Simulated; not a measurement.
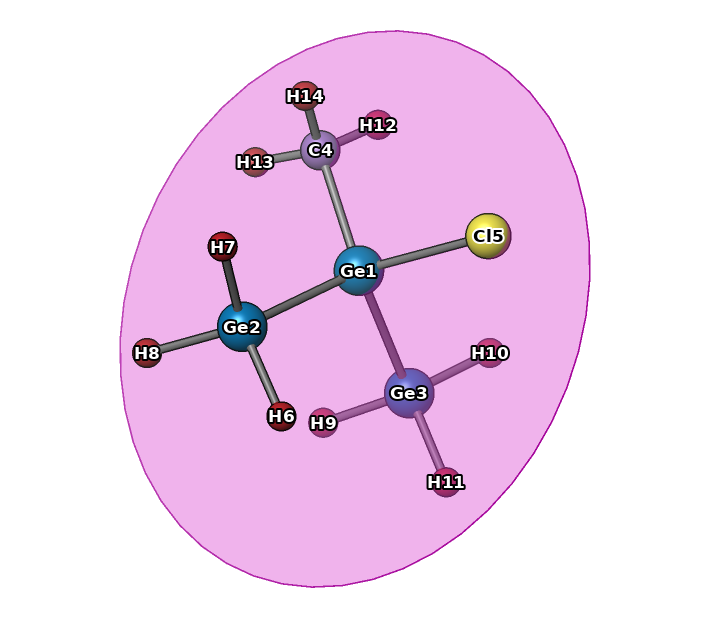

A disc through the centre of mass is drawn in. Atoms fade into the background with distance from the viewer. Computed geometry: PBE0-D4/def2-TZVP optimisation.

### Is the plane of the disc a mirror plane of the structure?

Yes. The reflection leaves Ge1, C4, Cl5, H13 in place and moves Ge2 ↔ Ge3; H6 ↔ H11; H7 ↔ H10; H8 ↔ H9; H12 ↔ H14. The point group is Cs.

Time and hardware: the PBE0-D4/def2-TZVP relaxation behind this took 11 s on one NVIDIA H100 GPU, with 5 threads of AMD EPYC 7R13. Shared host and GPU; development build.
